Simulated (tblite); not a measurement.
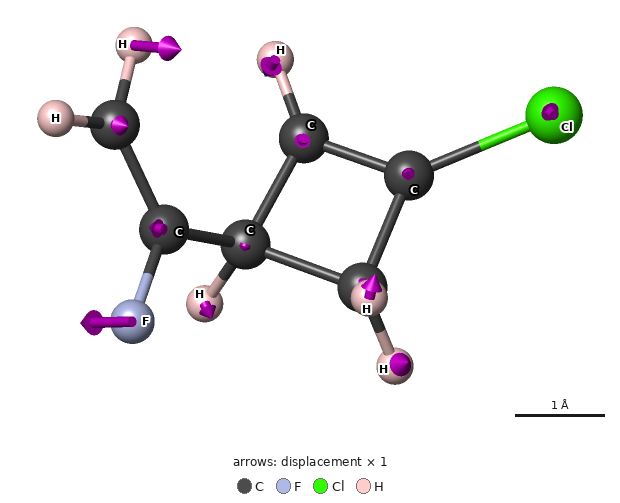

A relaxation of C6H6ClF. The starting structure is drawn; purple arrows show the displacements, at their true length. The two geometries are superimposed by the best rigid fit.

A ball-and-stick model, seen at a tilt.

Theory: GFN2-xTB geometry optimisation, gas phase (tblite 0.8.0). 

What did the optimiser do to the structure, and how much energy did it gain?

After 82 geometry steps the energy has fallen by 43.3 kJ/mol. The atom that moves furthest after the best rigid fit is the F atom (0.92 Å). Largest moves by element: F 0.92 Å, H 0.83 Å, C 0.25 Å, Cl 0.24 Å. Some distances before and after: C–C 1.491 → 1.565 Å, C–Cl 1.769 → 1.703 Å, C–C 1.454 → 1.512 Å, C–H 1.104 → 1.073 Å. Among the angles between lasting bonds that change: F–C–C 122.7° → 112.7°, C–C–C 108.6° → 115.7°, C–C–C 121.7° → 127.7°. Groups turn about C–C by about 40°.

Timing: the GFN2-xTB geometry optimisation behind this (14 atoms in its input) took 0.52 s of wall time on one thread of Arm Neoverse V1, with a peak memory of 0.17 GiB. The host was shared with other jobs.
